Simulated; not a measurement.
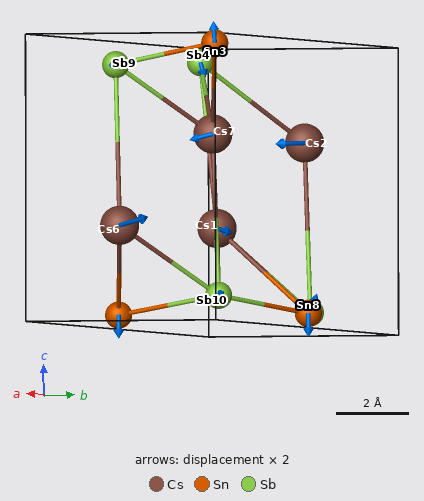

A relaxation of a crystal of Cs2SnSb2 (built on the Li2ZrN2-164 type type). The starting structure is drawn; blue arrows show the displacements (the part carried along by the change of the cell is left out), 2 times their true length.

The picture is a ball-and-stick view of the cell of the calculation, seen from a free direction.

Case: shaken.

The calculation used an electronic-structure code, DFT, PBEsol, plane waves, PAW. Set-up: plane-wave cutoff 420 eV; k-point mesh 4 × 4 × 2; occupations fermi dirac; smearing width 0.05 eV; no spin polarisation; cell and atoms relaxed; force threshold 0.01 eV/Å; at most 120 steps.

What happened in the run?

Answer. The largest moves relative to the cell, 0.53 Å, are those of Cs atoms. By element the largest moves are Cs 0.53 Å, Sn 0.35 Å, Sb 0.29 Å. The volume changes by +1.2 %, with a 10.613 → 11.836 Å (+11.5 %), b 5.345 → 5.715 Å (+6.9 %), c 8.101 → 8.139 Å (+0.5 %), α 89.5° → 84.6°, β 89.8° → 95.9°, γ 120.3° → 132.9°. Some distances before and after: Cs–Sn 4.377 → 3.725 Å, Cs–Sn 4.491 → 3.872 Å, Cs–Sn 4.221 → 3.724 Å, Cs–Sb 3.316 → 3.728 Å. Among the angles between lasting bonds that change: Sb–Cs–Sb 94.8° → 77.9°, Sb–Cs–Sb 92.8° → 76.0°, Sb–Cs–Sb 58.5° → 74.8°. The space group (tolerance 0.01 Å) goes from P1 (No. 1) to P-1 (No. 2). After 12 accepted moves (16 points after the start) the energy has fallen by 83.3 meV per atom. The largest force component goes from 0.8 to 0.0047 eV/Å. Pressure: 1.44 GPa at the start and 0.00 GPa at the end. The line search rejected the trial steps at points 6, 9 of the run. At 2 points the geometry stayed and the basis and grid were re-selected for the new cell (energy shift of 1.7 meV per atom at most each time).

Limits of the set-up: the k-point mesh is coarse for a cell with partly filled bands.

Run time: the PBEsol relaxation behind this (10 atoms in its input) took 7 min of wall time on 2 threads of Arm Neoverse V2, with a peak memory of 0.95 GiB. Command: `dft run input.yaml --threads 2 --pin off --max-ram 2211MiB --backend cpu --events-out ev --progress --plain --runs-dir out`. The host was shared, and the program was a development build.
